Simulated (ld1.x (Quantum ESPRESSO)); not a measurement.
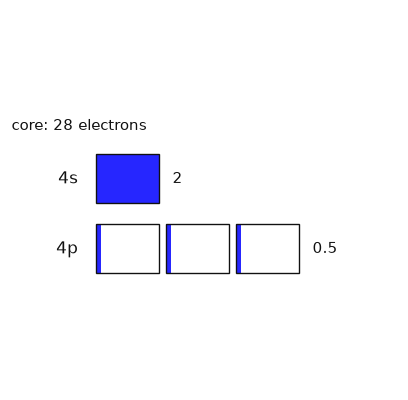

The valence shells of the reference configuration: a box for each of the 2l + 1 orbitals, shaded by the share of the shell that is filled, with the electron count at the right.

## Run report: Ga, pseudopotential generation (part 1 of 2)

- system: gallium (Ga, Z = 31), core [Ar] 3d10, reference valence 4s2 4p0.5 (an ion of charge +0.5), valence charge 3.
- method: ultrasoft potential, PBE, scalar-relativistic, made with ld1.x (Quantum ESPRESSO) 7.5

## The program's output
```
     Program LD1 v.7.5
     --------------------------- All-electron run ----------------------------

     Ga
     scalar relativistic calculation

     atomic number is 31.00
     dft =PBE   lsd =0 sic =0 latt =0  beta=0.20 tr2=1.0E-14
     Exchange-correlation= PBE
                           (   1   4   3   4   0   0   0)
     mesh =1205 r(mesh) = 101.09016 a.u. xmin = -7.00 dx = 0.01250
     1 Ry =  13.60569312 eV, c = 137.03599908

     n l     nl                  e(Ry)          e(Ha)          e(eV)
     1 0     1S 1( 2.00)      -752.1721      -376.0860    -10233.8225
     2 0     2S 1( 2.00)       -93.0609       -46.5305     -1266.1581
     2 1     2P 1( 6.00)       -81.0450       -40.5225     -1102.6729
     3 0     3S 1( 2.00)       -11.1691        -5.5845      -151.9629
     3 1     3P 1( 6.00)        -7.5482        -3.7741      -102.6979
     3 2     3D 1(10.00)        -1.6896        -0.8448       -22.9888
     4 0     4S 1( 2.00)        -0.9134        -0.4567       -12.4272
     4 1     4P 1( 0.50)        -0.4132        -0.2066        -5.6219

     final scf error:  5.8E-15 reached in  29 iterations

     Etot =   -3887.729917 Ry,   -1943.864958 Ha,  -52895.260192 eV

     Ekin =    3953.845768 Ry,    1976.922884 Ha,   53794.812178 eV
     Encl =   -9360.492638 Ry,   -4680.246319 Ha, -127355.990318 eV
     Eh   =    1669.688649 Ry,     834.844325 Ha,   22717.271373 eV
     Exc  =    -150.771696 Ry,     -75.385848 Ha,   -2051.353425 eV

     normalization and overlap integrals

     s(1S/1S) =  1.000000  <r> =   0.0486  <r2> =    0.0032  r(max) =   0.0319
     s(2S/2S) =  1.000000  <r> =   0.2178  <r2> =    0.0560  r(max) =   0.1833
     s(2P/2P) =  1.000000  <r> =   0.1907  <r2> =    0.0446  r(max) =   0.1464
     s(3S/3S) =  1.000000  <r> =   0.6518  <r2> =    0.4907  r(max) =   0.5647
     s(3P/3P) =  1.000000  <r> =   0.6792  <r2> =    0.5442  r(max) =   0.5647
     s(3D/3D) =  1.000000  <r> =   0.8094  <r2> =    0.8589  r(max) =   0.5305
     s(4S/4S) =  1.000000  <r> =   2.2812  <r2> =    6.0200  r(max) =   1.8748
     s(4P/4P) =  1.000000  <r> =   3.0942  <r2> =   11.3185  r(max) =   2.4073

     ------------------------ End of All-electron run ------------------------

     --------------------- Generating US pseudopotential ---------------------

      Generating local potential from pseudized AE potential:
      Matching radius rcloc =   1.2500

      Local pseudo, rcloc= 1.241 Estimated cut-off energy=    15.88 Ry

      Computing core charge for nlcc:

       r > 0.85 : true rho core
      Core charge pseudized with two Bessel functions
      Integrated core pseudo-charge :  20.52

      Wfc   4S  rcut= 1.305  Using Troullier-Martins method
      Wfc-us  4S rcutus= 1.554  Estimated cut-off energy=    17.18 Ry

      Wfc   4S  rcut= 1.305  Using Troullier-Martins method
      Wfc-us  4S rcutus= 1.554  Estimated cut-off energy=    18.19 Ry

      Wfc   4P  rcut= 1.594  Using Troullier-Martins method
      Wfc-us  4P rcutus= 1.996  Estimated cut-off energy=    18.21 Ry

      Wfc   4P  rcut= 1.594  Using Troullier-Martins method
      Wfc-us  4P rcutus= 1.996  Estimated cut-off energy=    18.99 Ry

     ------------------- End of pseudopotential generation -------------------

     --------------------------- All-electron run ----------------------------

     Ga
     scalar relativistic calculation

     atomic number is 31.00
     dft =PBE   lsd =0 sic =0 latt =0  beta=0.20 tr2=1.0E-14
     Exchange-correlation= PBE
                           (   1   4   3   4   0   0   0)
     mesh =1205 r(mesh) = 101.09016 a.u. xmin = -7.00 dx = 0.01250
     1 Ry =  13.60569312 eV, c = 137.03599908

     n l     nl                  e(Ry)          e(Ha)          e(eV)
     1 0     1S 1( 2.00)      -752.1721      -376.0860    -10233.8225
     2 0     2S 1( 2.00)       -93.0609       -46.5305     -1266.1581
     2 1     2P 1( 6.00)       -81.0450       -40.5225     -1102.6729
     3 0     3S 1( 2.00)       -11.1691        -5.5845      -151.9629
     3 1     3P 1( 6.00)        -7.5482        -3.7741      -102.6979
     3 2     3D 1(10.00)        -1.6896        -0.8448       -22.9888
     4 0     4S 1( 2.00)        -0.9134        -0.4567       -12.4272
     4 1     4P 1( 0.50)        -0.4132        -0.2066        -5.6219

     final scf error:  5.8E-15 reached in  29 iterations

     Etot =   -3887.729917 Ry,   -1943.864958 Ha,  -52895.260192 eV

     Ekin =    3953.845768 Ry,    1976.922884 Ha,   53794.812178 eV
     Encl =   -9360.492638 Ry,   -4680.246319 Ha, -127355.990318 eV
     Eh   =    1669.688649 Ry,     834.844325 Ha,   22717.271373 eV
     Exc  =    -150.771696 Ry,     -75.385848 Ha,   -2051.353425 eV

     normalization and overlap integrals

     s(1S/1S) =  1.000000  <r> =   0.0486  <r2> =    0.0032  r(max) =   0.0319
     s(2S/2S) =  1.000000  <r> =   0.2178  <r2> =    0.0560  r(max) =   0.1833
     s(2P/2P) =  1.000000  <r> =   0.1907  <r2> =    0.0446  r(max) =   0.1464
     s(3S/3S) =  1.000000  <r> =   0.6518  <r2> =    0.4907  r(max) =   0.5647
     s(3P/3P) =  1.000000  <r> =   0.6792  <r2> =    0.5442  r(max) =   0.5647
     s(3D/3D) =  1.000000  <r> =   0.8094  <r2> =    0.8589  r(max) =   0.5305
     s(4S/4S) =  1.000000  <r> =   2.2812  <r2> =    6.0200  r(max) =   1.8748
     s(4P/4P) =  1.000000  <r> =   3.0942  <r2> =   11.3185  r(max) =   2.4073

     ------------------------ End of All-electron run ------------------------

     Computing logarithmic derivative in   2.19193
     Computing logarithmic derivative in   2.19193
     Computing the partial wave expansion
     R is outside the sphere for l=    0 j= 0.00
     R is outside the sphere for l=    0 j= 0.00
     R is outside the sphere for l=    1 j= 0.00
     R is outside the sphere for l=    1 j= 0.00

     ---------------------- Testing the pseudopotential ----------------------

     Ga
     scalar relativistic calculation

     atomic number is 31.00   valence charge is  3.00
     dft =PBE   lsd =0 sic =0 latt =0  beta=0.20 tr2=1.0E-14
     mesh =1205 r(mesh) = 101.09016 xmin = -7.00 dx = 0.01250

     n l     nl             e AE (Ry)        e PS (Ry)    De AE-PS (Ry)
     1 0     4S   1( 2.00)       -0.91338       -0.91339        0.00000
     2 1     4P   1( 0.50)       -0.41320       -0.41320        0.00000

     eps = 2.0E-16  iter =  3

     Etot =   -3887.729917 Ry,   -1943.864958 Ha,  -52895.260192 eV
     Etotps =   -59.238866 Ry,     -29.619433 Ha,    -805.985831 eV

     Ekin =       1.364167 Ry,       0.682083 Ha,      18.560435 eV
     Encl =      -7.789013 Ry,      -3.894506 Ha,    -105.974917 eV
     Ehrt =       2.321717 Ry,       1.160859 Ha,      31.588570 eV
     Ecxc =     -56.743164 Ry,     -28.371582 Ha,    -772.030077 eV
     (Ecc =     -55.069727 Ry,     -27.534864 Ha,    -749.261808 eV)
     Epseu=       1.607427 Ry,       0.803714 Ha,      21.870159 eV

     ---------------------- End of pseudopotential test ----------------------
```

## Output of the test run (extracts)
```
     ---------------------- Testing the pseudopotential ----------------------

     Ga
     scalar relativistic calculation

     atomic number is 31.00   valence charge is  3.00
     dft =PBE   lsd =0 sic =0 latt =0  beta=0.20 tr2=1.0E-14
     mesh =1205 r(mesh) = 101.09016 xmin = -7.00 dx = 0.01250

     n l     nl             e AE (Ry)        e PS (Ry)    De AE-PS (Ry)
     1 0     4S   1( 2.00)       -0.91338       -0.91339        0.00000
     2 1     4P   1( 0.50)       -0.41320       -0.41320        0.00000

     eps = 2.0E-16  iter =  3

     Etot =   -3887.729917 Ry,   -1943.864958 Ha,  -52895.260192 eV
     Etotps =   -59.238866 Ry,     -29.619433 Ha,    -805.985831 eV

     Ekin =       1.364167 Ry,       0.682083 Ha,      18.560435 eV
     Encl =      -7.789013 Ry,      -3.894506 Ha,    -105.974917 eV
     Ehrt =       2.321717 Ry,       1.160859 Ha,      31.588570 eV
     Ecxc =     -56.743164 Ry,     -28.371582 Ha,    -772.030077 eV
     (Ecc =     -55.069727 Ry,     -27.534864 Ha,    -749.261808 eV)
     Epseu=       1.607427 Ry,       0.803714 Ha,      21.870159 eV

     ---------------------- End of pseudopotential test ----------------------

     ---------------------- Testing the pseudopotential ----------------------

     Ga
     scalar relativistic calculation

     atomic number is 31.00   valence charge is  3.00
     dft =PBE   lsd =0 sic =0 latt =0  beta=0.20 tr2=1.0E-14
     mesh =1205 r(mesh) = 101.09016 xmin = -7.00 dx = 0.01250

     n l     nl             e AE (Ry)        e PS (Ry)    De AE-PS (Ry)
     1 0     4S   1( 2.00)       -0.65769       -0.65676       -0.00093
     2 1     4P   1( 1.00)       -0.18956       -0.18922       -0.00034

     eps = 6.3E-18  iter =  7

     Etot =   -3887.879138 Ry,   -1943.939569 Ha,  -52897.290452 eV
     Etotps =   -59.387981 Ry,     -29.693991 Ha,    -808.014647 eV
     dEtot_ae =      -0.149221 Ry
     dEtot_ps =      -0.149115 Ry,   Delta E=      -0.000106 Ry

     Ekin =       1.525189 Ry,       0.762594 Ha,      20.751251 eV
     Encl =      -8.649020 Ry,      -4.324510 Ha,    -117.675911 eV
     Ehrt =       3.050586 Ry,       1.525293 Ha,      41.505332 eV
     Ecxc =     -56.915686 Ry,     -28.457843 Ha,    -774.377363 eV
     (Ecc =     -55.069727 Ry,     -27.534864 Ha,    -749.261808 eV)
     Epseu=       1.600951 Ry,       0.800475 Ha,      21.782044 eV

     ---------------------- End of pseudopotential test ----------------------

     ---------------------- Testing the pseudopotential ----------------------

     Ga
     scalar relativistic calculation

     atomic number is 31.00   valence charge is  3.00
     dft =PBE   lsd =0 sic =0 latt =0  beta=0.20 tr2=1.0E-14
     mesh =1205 r(mesh) = 101.09016 xmin = -7.00 dx = 0.01250

     n l     nl             e AE (Ry)        e PS (Ry)    De AE-PS (Ry)
     1 0     4S   1( 2.00)       -1.20034       -1.20296        0.00262
     2 1     4P   1( 0.00)       -0.66647       -0.66803        0.00156

     eps = 3.7E-16  iter =  5

     Etot =   -3887.461073 Ry,   -1943.730537 Ha,  -52891.602393 eV
     Etotps =   -58.969662 Ry,     -29.484831 Ha,    -802.323130 eV
     dEtot_ae =       0.268843 Ry
     dEtot_ps =       0.269204 Ry,   Delta E=      -0.000360 Ry

     Ekin =       1.115922 Ry,       0.557961 Ha,      15.182891 eV
     Encl =      -6.768445 Ry,      -3.384222 Ha,     -92.089382 eV
     Ehrt =       1.628180 Ry,       0.814090 Ha,      22.152519 eV
     Ecxc =     -56.537780 Ry,     -28.268890 Ha,    -769.235689 eV
     (Ecc =     -55.069727 Ry,     -27.534864 Ha,    -749.261808 eV)
     Epseu=       1.592461 Ry,       0.796230 Ha,      21.666531 eV

     ---------------------- End of pseudopotential test ----------------------

     ---------------------- Testing the pseudopotential ----------------------

     Ga
     scalar relativistic calculation

     atomic number is 31.00   valence charge is  3.00
     dft =PBE   lsd =0 sic =0 latt =0  beta=0.20 tr2=1.0E-14
     mesh =1205 r(mesh) = 101.09016 xmin = -7.00 dx = 0.01250

     n l     nl             e AE (Ry)        e PS (Ry)    De AE-PS (Ry)
     1 0     4S   1( 1.00)       -1.91606       -1.93805        0.02199  !
     2 1     4P   1( 0.00)       -1.30377       -1.31844        0.01468  !

     eps = 7.0E-16  iter =  5

     Etot =   -3885.908206 Ry,   -1942.954103 Ha,  -52870.474558 eV
     Etotps =   -57.405404 Ry,     -28.702702 Ha,    -781.040313 eV
     dEtot_ae =       1.821710 Ry
     dEtot_ps =       1.833462 Ry,   Delta E=      -0.011751 Ry

     Ekin =       0.654081 Ry,       0.327041 Ha,       8.899229 eV
     Encl =      -3.616086 Ry,      -1.808043 Ha,     -49.199360 eV
     Ehrt =       0.435608 Ry,       0.217804 Ha,       5.926755 eV
     Ecxc =     -55.838258 Ry,     -27.919129 Ha,    -759.718197 eV
     (Ecc =     -55.069727 Ry,     -27.534864 Ha,    -749.261808 eV)
     Epseu=       0.959250 Ry,       0.479625 Ha,      13.051259 eV

     ---------------------- End of pseudopotential test ----------------------

     ---------------------- Testing the pseudopotential ----------------------

     Ga
     scalar relativistic calculation

     atomic number is 31.00   valence charge is  3.00
     dft =PBE   lsd =0 sic =0 latt =0  beta=0.20 tr2=1.0E-14
     mesh =1205 r(mesh) = 101.09016 xmin = -7.00 dx = 0.01250

     n l     nl             e AE (Ry)        e PS (Ry)    De AE-PS (Ry)
     1 0     4S   1( 0.00)       -0.80735       -0.81429        0.00693  !
     2 1     4P   1( 3.00)       -0.29537       -0.29684        0.00147

     eps = 7.5E-15  iter =  9

     Etot =   -3886.896388 Ry,   -1943.448194 Ha,  -52883.919461 eV
     Etotps =   -58.400284 Ry,     -29.200142 Ha,    -794.576346 eV
     dEtot_ae =       0.833528 Ry
     dEtot_ps =       0.838582 Ry,   Delta E=      -0.005053 Ry

     Ekin =       1.998233 Ry,       0.999117 Ha,      27.187350 eV
     Encl =      -7.296075 Ry,      -3.648037 Ha,     -99.268154 eV
     Ehrt =       2.677131 Ry,       1.338565 Ha,      36.424217 eV
     Ecxc =     -56.544877 Ry,     -28.272439 Ha,    -769.332246 eV
     (Ecc =     -55.069727 Ry,     -27.534864 Ha,    -749.261808 eV)
     Epseu=       0.765304 Ry,       0.382652 Ha,      10.412487 eV

     ---------------------- End of pseudopotential test ----------------------

     ---------------------- Testing the pseudopotential ----------------------

     Ga
     scalar relativistic calculation

     atomic number is 31.00   valence charge is  3.00
     dft =PBE   lsd =0 sic =0 latt =0  beta=0.20 tr2=1.0E-14
     mesh =1205 r(mesh) = 101.09016 xmin = -7.00 dx = 0.01250

     n l     nl             e AE (Ry)        e PS (Ry)    De AE-PS (Ry)
     1 0     4S   1( 1.00)       -0.73819       -0.74109        0.00291
     2 1     4P   1( 2.00)       -0.24611       -0.24658        0.00048

     eps = 3.8E-16  iter =  7

     Etot =   -3887.398627 Ry,   -1943.699314 Ha,  -52890.752772 eV
     Etotps =   -58.906512 Ry,     -29.453256 Ha,    -801.463932 eV
     dEtot_ae =       0.331289 Ry
     dEtot_ps =       0.332353 Ry,   Delta E=      -0.001064 Ry

     Ekin =       1.735515 Ry,       0.867758 Ha,      23.612888 eV
     Encl =      -7.958126 Ry,      -3.979063 Ha,    -108.275817 eV
     Ehrt =       2.833348 Ry,       1.416674 Ha,      38.549658 eV
     Ecxc =     -56.721566 Ry,     -28.360783 Ha,    -771.736216 eV
     (Ecc =     -55.069727 Ry,     -27.534864 Ha,    -749.261808 eV)
     Epseu=       1.204316 Ry,       0.602158 Ha,      16.385556 eV

     ---------------------- End of pseudopotential test ----------------------
```

(Continued in part 2.) Outcome of the run: generated, with a ghost state.

Run time: the calculation behind this needed 1 s of wall time on one thread (processor not recorded).
